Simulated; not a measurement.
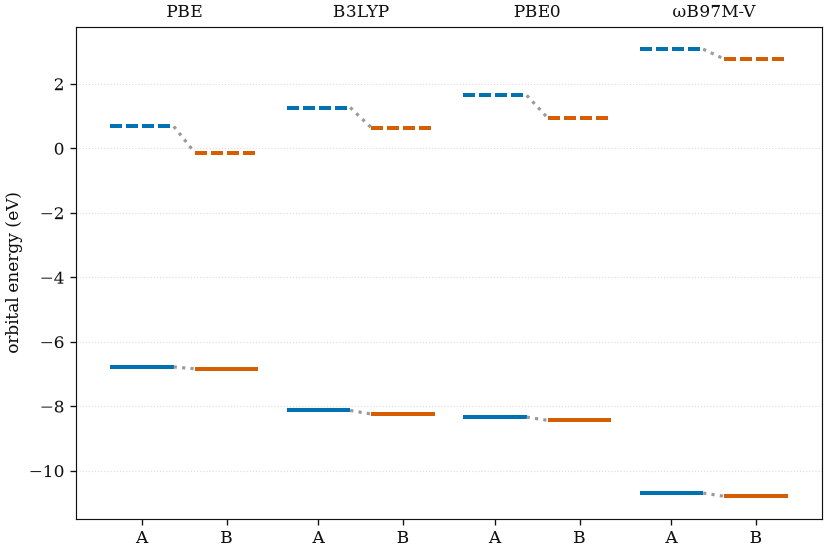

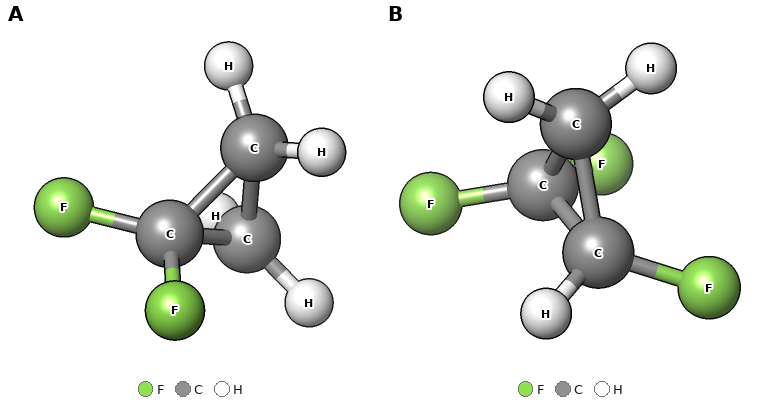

One change: A, C₃H₄F₂ (SMILES FC1(F)CC1), becomes B, C₃H₃F₃ (SMILES F[C@H]1CC1(F)F). H on C is replaced by F. HOMO (solid) and LUMO (dashed) computed in def2-TZVPP at PBE0-D4/def2-TZVP geometries, both minima by their frequencies, gas phase. Empty levels above zero depend strongly on the basis.

Q: What does the change do to HOMO and LUMO?

A: PBE: the HOMO falls by 0.06 eV, the LUMO falls by 0.82 eV, and the separation goes from 7.46 to 6.70 eV. B3LYP: the HOMO falls by 0.11 eV, the LUMO falls by 0.63 eV, and the separation goes from 9.40 to 8.88 eV. PBE0: the HOMO falls by 0.10 eV, the LUMO falls by 0.71 eV, and the separation goes from 9.98 to 9.38 eV. ωB97M-V: the HOMO falls by 0.10 eV, the LUMO falls by 0.31 eV, and the separation goes from 13.77 to 13.56 eV.

Q: Do the functionals agree on the effect?

A: They agree on the direction for both levels; the HOMO shift lies between −0.11 and −0.06 eV and the LUMO shift between −0.82 and −0.31 eV, while the separations themselves differ by up to 6.9 eV between functionals.
